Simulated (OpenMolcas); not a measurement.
**Run report: SiF₂, single-point calculation (part 2 of 2)**

Continued. System: SiF₂. Method: CASSCF/ANO-RCC-VDZ, DKH2 (OpenMolcas 26.06). The geometry comes from this level: PBE0-D4/def2-TZVP.

Geometry of the input (Å):
```
F  0.1663  1.2468  0.2294
Si -0.5949  -0.0464  -0.3301
F  0.4286  -1.2004  0.1007
```

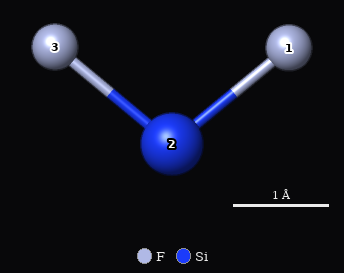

**Figure 1.** The structure as given in the input (ball-and-stick view, seen on its broad side; atoms are numbered from 1 in the order of the input).

Log, continued
```
++    Natural Bond Order analysis
      ---------------------------
      Based on LoProp computed density
      -------------------------------------------------------------------------------------
      Atom A       Atom B       Bond Order
      -------------------------------------------------------------------------------------
      NBO located      0.934 non-bonded electrons on atom F1
      NBO located      0.999 non-bonded electrons on atom F1
      NBO located      0.991 non-bonded electrons on atom SI2
      NBO located      1.000 non-bonded electrons on atom SI2
      NBO located      0.999 non-bonded electrons on atom SI2
      NBO located      0.999 non-bonded electrons on atom SI2
      NBO located      0.997 non-bonded electrons on atom SI2
      NBO located      0.936 non-bonded electrons on atom F3
      NBO located      0.999 non-bonded electrons on atom F3
      The remaining    7.299 electrons are to be considered as diffuse
--

--

      Average orbitals are written to the RASORB file
      Natural orbitals for root   1 are written to the RASORB.1 file
      Spin density orbitals for root   1 are written to the SPDORB.1 file

--- Stop Module: rasscf /rc=_RC_ALL_IS_WELL_ ---
--- Module rasscf spent 6 seconds ---

>>> COPY step2.RunFile RUNFIL1

>>> COPY step2.RasOrb INPORB

--- Start Module: gateway ---

                                              &GATEWAY

                       available to each process: 1.9 GB of memory, 1 thread

++    Symmetry information:
      ---------------------

                    Character Table for C1

                             E
                    a        1  x, y, xy, Rz, z, xz, Ry, yz, Rx, I
--

++    Basis set information:
      ----------------------

      Basis set label: F.ANO-RCC...3S2P.

      Electronic valence basis set:
      ------------------
      Associated Effective Charge   9.000000 au
      Associated Actual Charge      9.000000 au
      Nuclear Model: Point charge

      Shell  nPrim  nBasis  Cartesian Spherical Contaminant
         s      14       3        X
         p       9       2        X

      Basis set label: SI.ANO-RCC...4S3P.

      Electronic valence basis set:
      ------------------
      Associated Effective Charge  14.000000 au
      Associated Actual Charge     14.000000 au
      Nuclear Model: Point charge

      Shell  nPrim  nBasis  Cartesian Spherical Contaminant
         s      17       4        X
         p      12       3        X

      Basis set label: F.ANO-RCC...3S2P.

      Electronic valence basis set:
      ------------------
      Associated Effective Charge   9.000000 au
      Associated Actual Charge      9.000000 au
      Nuclear Model: Point charge

      Shell  nPrim  nBasis  Cartesian Spherical Contaminant
         s      14       3        X
         p       9       2        X
--

++    Molecular structure info:
      -------------------------

                    ************************************************
                    **** Cartesian Coordinates / bohr, angstrom ****
                    ************************************************

     Center  Label                x              y              z                     x              y              z
        1      F1               0.314261       2.356111       0.433503              0.166300       1.246800       0.229400
        2      SI2             -1.124198      -0.087683      -0.623799             -0.594900      -0.046400      -0.330100
        3      F3               0.809937      -2.268427       0.190295              0.428600      -1.200400       0.100700

                    ***************************************
                    *    InterNuclear Distances / bohr    *
                    ***************************************

               1 F1            2 SI2           3 F3
    1 F1       0.000000
    2 SI2      3.026414        0.000000
    3 F3       4.657381        3.026429        0.000000

                    *******************************************
                    *    InterNuclear Distances / angstrom    *
                    *******************************************

               1 F1            2 SI2           3 F3
    1 F1       0.000000
    2 SI2      1.601509        0.000000
    3 F3       2.464580        1.601517        0.000000
--

            Nuclear Potential Energy            100.65841358 au

--- Stop Module: gateway /rc=_RC_ALL_IS_WELL_ ---

--- Start Module: seward ---

                                              &SEWARD

                       available to each process: 1.9 GB of memory, 1 thread

               SEWARD will generate:
                  Multipole Moment integrals up to order  2
                  Kinetic Energy integrals
                  Nuclear Attraction integrals (point charge)
                  One-Electron Hamiltonian integrals
                  Velocity integrals
                  Relativistic Douglas-Kroll-Hess integrals:
                    - Parametrization         : EXP
                    - DKH order of Hamiltonian: 2
                    - DKH order of Properties : 0
                         - multipole moment operators
                         - electric potential operators
                         - contact operators
                  Orbital angular momentum around ( -0.1530  -0.0119  -0.0849 )
                  Velocity quadrupole around ( -0.1530  -0.0119  -0.0849 )
                  Atomic mean-field integrals
                  RI decomposed two-electron repulsion integrals stored Cholesky style
                   - acCD auxiliary basis
                   - CD Threshold:   1.00E-04

                   Integrals are discarded if absolute value <: 1.00E-14
                   Integral cutoff threshold is set to       <: 1.00E-16

            Nuclear Potential Energy            100.65841358 au

      Basis set specifications :
      Symmetry species         a
      Basis functions           31

--- Stop Module: seward /rc=_RC_ALL_IS_WELL_ ---

>>> COPY step2.RunFile RUNFIL2

--- Start Module: expbas ---

                                              &EXPBAS

                       available to each process: 1.9 GB of memory, 1 thread

 Header on input orbitals file:
* RASSCF average (pseudo-natural) orbitals

 Information from input runfile
           Number of symmetries    1
      Number of basis functions   19

 Information from expanded basis set runfile
           Number of symmetries    1
      Number of basis functions   31
 New orbitals have been built in file EXPORB
--- Stop Module: expbas /rc=_RC_ALL_IS_WELL_ ---

--- Start Module: rasscf ---

                                              &RASSCF

                       available to each process: 1.9 GB of memory, 1 thread

      Header of the ONEINT file:
      --------------------------

      OrdInt status: non-squared

      Cartesian coordinates in angstrom:
      -----------------------------------------------------
      No.  Label        X            Y            Z
      -----------------------------------------------------
       1   F1         0.16630000   1.24680000   0.22940000
       2   SI2       -0.59490000  -0.04640000  -0.33010000
       3   F3         0.42860000  -1.20040000   0.10070000
      -----------------------------------------------------
      Nuclear repulsion energy =  100.65841358

++    Wave function specifications:
      -----------------------------

      Number of closed shell electrons          14
      Number of electrons in active shells      18
      Max number of holes in RAS1 space          0
      Max nr of electrons in RAS3 space          0
      Number of inactive orbitals                7
      Number of active orbitals                 12
      Number of secondary orbitals              12
      Spin quantum number                      0.0
      State symmetry                             1
--

++    Orbital specifications:
      -----------------------

      Symmetry species                           1
                                                 a
      Frozen orbitals                            0
      Inactive orbitals                          7
      Active orbitals                           12
      RAS1 orbitals                              0
      RAS2 orbitals                             12
      RAS3 orbitals                              0
      Secondary orbitals                        12
      Deleted orbitals                           0
      Number of basis functions                 31
--

++    CI expansion specifications:
      ----------------------------

      Number of CSFs                         15730
      Number of spin combinations            24310
      Number of determinants                 48400
      Number of root(s) required                 1
      Root chosen for geometry opt.              1
      CI root used                               1

      highest root included in the CI            1
      max. size of the explicit Hamiltonian    200
--

++    Optimization specifications:
      ----------------------------

      RASSCF algorithm: LK RI/DF
      Maximum number of macro iterations       200
      Maximum number of SX iterations          100
      Threshold for RASSCF energy            1.000E-08
      Threshold for max MO rotation          1.000E-01
      Threshold for max BLB element          1.000E-04
      Level shift parameter                  5.000E-01
      Make Quasi-Newton update
--

      The MO-coefficients are taken from the file:
      step2.ExpOrb
      Title:Basis set expanded orbital file EXPORB

      Total molecular charge    0.00

      ************************************************************************************************************************
      *                                            Wave function control section                                             *
      ************************************************************************************************************************

                                         RASSCF iterations: Energy and convergence statistics
                                         ----------------------------------------------------

          iter iter root      energy       change     param      element    value   shift minimum  type update hh:mm:ss
 Nr of preliminary CI iterations:   6
        1   1   15    1  -488.62046519    0.00E+00   1.64E-01*  15  26 1 -1.39E-01*  0.00   0.00    SX    NO    0:00:01
        2   5   29    1  -488.72306930   -1.03E-01* -8.57E-02   15  26 1 -3.51E-02*  0.00   0.00    SX    NO    0:00:01
        3   3   12    1  -488.73448007   -1.14E-02*  5.58E-02   16  24 1 -9.98E-03*  0.00   0.00    SX    NO    0:00:00
        4   4   13    1  -488.73729144   -2.81E-03* -3.97E-02   11  26 1  4.21E-03*  0.00   0.00    SX    NO    0:00:00
        5   4   13    1  -488.73827697   -9.86E-04* -4.46E-02   13  31 1 -2.98E-03*  0.00   2.40    LS   YES    0:00:00
        6   4   13    1  -488.73877230   -4.95E-04* -1.68E-02   13  23 1 -3.28E-03*  0.00   1.27    QN   YES    0:00:00
        7   4   11    1  -488.73885261   -8.03E-05* -6.93E-03   13  23 1 -1.65E-03*  0.00   1.42    LS   YES    0:00:00
        8   4   12    1  -488.73886058   -7.98E-06* -2.80E-03   16  24 1  1.10E-03*  0.00   1.05    QN   YES    0:00:00
        9   4   11    1  -488.73886851   -7.92E-06* -1.33E-03   16  24 1  2.52E-04*  0.00   1.39    QN   YES    0:00:01
       10   4    9    1  -488.73886947   -9.59E-07* -3.37E-04   16  24 1 -4.24E-05   0.00   1.09    QN   YES    0:00:00
       11   4    8    1  -488.73886952   -5.47E-08* -2.86E-04   16  24 1 -3.41E-05   0.00   1.60    QN   YES    0:00:00
       12   3    6    1  -488.73886954   -1.65E-08* -7.24E-05    3  18 1 -1.03E-05   0.00   1.14    QN   YES    0:00:00
       13   2    6    1  -488.73886954   -1.59E-09   3.41E-05   10  24 1 -4.40E-06   0.00   1.27    QN   YES    0:00:00
      Convergence after 13 iterations
       14   2    6    1  -488.73886954   -5.67E-10   3.41E-05   16  24 1  1.52E-06   0.00   1.27    QN   YES    0:00:00

      ************************************************************************************************************************
                                                      Wave function printout:
                       occupation of active orbitals, and spin coupling of open shells (u,d: Spin up or down)
      ************************************************************************************************************************

      Note: transformation to natural orbitals
      has been made, which may change the order of the CSFs.

      printout of CI-coefficients larger than  0.05 for root  1
      energy=    -488.738870
      conf/sym  111111111111     Coeff  Weight
             1  222222222000   0.97961 0.95964
            62  222222uu2d0d  -0.05874 0.00345
           816  22u222u22dd0  -0.05014 0.00251
           863  22u2222d20ud   0.06569 0.00431

      Natural orbitals and occupation numbers for root  1
      sym 1:   1.999788   1.999788   1.979670   1.994909   1.996736   1.989002   1.984002   1.978545   1.994352   0.028891
               0.025421   0.028896

      ************************************************************************************************************************
      *                                                    Final results                                                     *
      ************************************************************************************************************************

++    Final optimization conditions:
      ------------------------------

      Average CI energy                            -488.73886954
      RASSCF energy for state  1                   -488.73886954
      Super-CI energy                                -0.00000000
      RASSCF energy change                            0.00000000
      Max change in MO coefficients              -5.096E-05
      Max non-diagonal density matrix element     3.413E-05
      Maximum BLB matrix element                  1.517E-06
      (orbital pair  16,  24 in symmetry   1)
      Norm of electronic gradient            3.680E-06
--

      Final state energy(ies):
      ------------------------

::    RASSCF root number  1 Total energy:   -488.73886954
      Von Neumann Entropy (Root   1) =  0.31646

      Mulliken population analysis for root number:  1
      -----------------------------------------------

++    Molecular charges:
      ------------------

      Mulliken charges per centre
      ---------------------------

                F1      SI2     F3
      Total    9.5488 12.9024  9.5488

      N-E     -0.5488  1.0976 -0.5488

      Total electronic charge=   32.000000

      Total            charge=   -0.000000
--

      Expectation values of various properties for root number:  1
      -----------------------------------------------------------

++    Molecular properties:
      ---------------------

      Charge (e):
                      =   -0.0000
      Dipole Moment (debye):
      Origin of the operator (angstrom)=   -0.0810   -0.0063   -0.0449
                   X= -1.6626E+00               Y= -1.2966E-01               Z= -9.2253E-01           Total=  1.9058E+00
      Quadrupole Moment (debye*angstrom):
      Origin of the operator (angstrom)=   -0.0810   -0.0063   -0.0449
                  XX= -2.4235E+01              XY=  5.8405E-01              XZ= -2.3609E+00              YY= -2.8430E+01
                  YZ= -6.4070E-01              ZZ= -2.1155E+01
      In traceless form (debye*angstrom)
                  XX=  5.5699E-01              XY=  8.7607E-01              XZ= -3.5414E+00              YY= -5.7346E+00
                  YZ= -9.6105E-01              ZZ=  5.1776E+00
--

      LoProp population analysis for root number:  1
      -----------------------------------------------

++    LoProp analysis:
      ----------------

++    Static properties:
      ------------------

      LoProp Charges per center

                   F1       SI2      F3
      Nuclear      9.0000  14.0000   9.0000
      Electronic  -9.4583 -13.0835  -9.4583

      Total       -0.4583   0.9165  -0.4583
--

      Natural Bond Order analysis for root number:  1

++    Natural Bond Order analysis
      ---------------------------
      Based on LoProp computed density
      -------------------------------------------------------------------------------------
      Atom A       Atom B       Bond Order
      -------------------------------------------------------------------------------------
      NBO located      1.000 non-bonded electrons on atom F1
      NBO located      0.993 non-bonded electrons on atom F1
      NBO located      0.984 non-bonded electrons on atom F1
      NBO located      0.989 non-bonded electrons on atom SI2
      NBO located      1.000 non-bonded electrons on atom SI2
      NBO located      0.999 non-bonded electrons on atom SI2
      NBO located      0.998 non-bonded electrons on atom SI2
      NBO located      0.997 non-bonded electrons on atom SI2
      NBO located      1.000 non-bonded electrons on atom F3
      NBO located      0.994 non-bonded electrons on atom F3
      NBO located      0.984 non-bonded electrons on atom F3
      The remaining    5.080 electrons are to be considered as diffuse
--

--

      Average orbitals are written to the RASORB file
      Natural orbitals for root   1 are written to the RASORB.1 file
      Spin density orbitals for root   1 are written to the SPDORB.1 file

--- Stop Module: rasscf /rc=_RC_ALL_IS_WELL_ ---
--- Module rasscf spent 14 seconds ---

.##################.
.# Happy landing! #.
.##################.

    Timing: Wall=24.18 User=22.03 System=1.95
```

Results in brief

- outcome: converged
- total energy: −488.738870 hartree
- CASSCF energy: −488.738870 hartree
- basis functions: 31
- wall time: 25 s
- peak memory: 0.37 GiB

Also noted for this run: an active orbital is nearly full or empty.

Hardware: one thread of Intel Xeon Platinum 8488C (Sapphire Rapids). The host was shared with other jobs.
